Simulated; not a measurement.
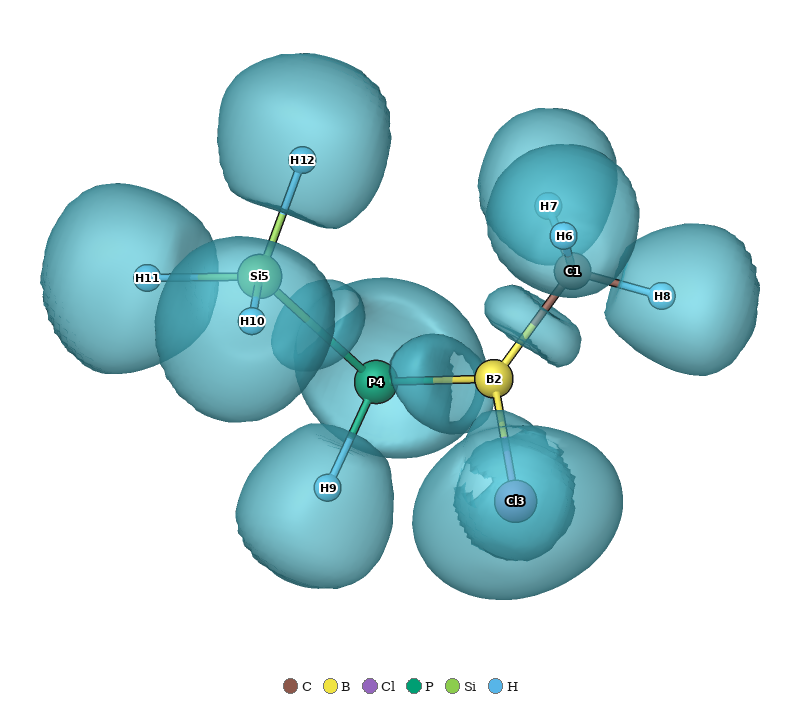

CH7BClPSi. Isosurface of the electron localisation function at 0.8 (cyan), seen at a tilt. Core shells and regions of very low density are left out.

Not at a stationary point (largest force 1.5 eV/Å).

These are results of SCF PBE0, Gaussian basis, not measurements.

Input

```
crystal:
  periodic: [false, false, false]
  atoms:
    - { symbol: C, position_ang: [1.5094, 1.0266, 0.57] }
    - { symbol: B, position_ang: [1.0886, -0.4059, 0.0295] }
    - { symbol: Cl, position_ang: [1.7219, -1.9207, 0.8693] }
    - { symbol: P, position_ang: [-0.0738, -0.5668, -1.5059] }
    - { symbol: Si, position_ang: [-1.9072, -0.1263, -0.3562] }
    - { symbol: H, position_ang: [1.1675, 1.1387, 1.6193] }
    - { symbol: H, position_ang: [1.0462, 1.8204, -0.0517] }
    - { symbol: H, position_ang: [2.6134, 1.1271, 0.529] }
    - { symbol: H, position_ang: [-0.2253, -2.0076, -1.3994] }
    - { symbol: H, position_ang: [-1.9439, -0.9633, 0.8525] }
    - { symbol: H, position_ang: [-3.0859, -0.4146, -1.1864] }
    - { symbol: H, position_ang: [-1.9111, 1.2925, 0.0301] }
basis:
  gaussian:
    orbitals: def2-SVP
hamiltonian:
  xc: pbe0
output:
  orbitals: {}
  forces: true
```

Launched as:

```sh
python methods_ch7bclpsi.py
```

Where are the electrons localised?

Answer. The ELF exceeds this value in one region between bonded B–C atoms (shared pairs), seven regions around hydrogen nuclei, one region on Cl in which the atom's valence shell and bonds are merged and one region on P in which the atom's valence shell and bonds are merged.

Values along some short contacts:
C–B (1.59 Å): the ELF peaks at about 1 between the atoms: localised, covalent bonding. B–Cl (1.84 Å): the ELF peaks at about 0.90 between the atoms, as expected for a polar covalent bond.

Time and hardware: the run behind this (12 atoms in its input) needed 3.5 s (wall time) on one thread of Intel Xeon 6975P-C (Granite Rapids). The host was shared, so the time is rough. The program was a development build.
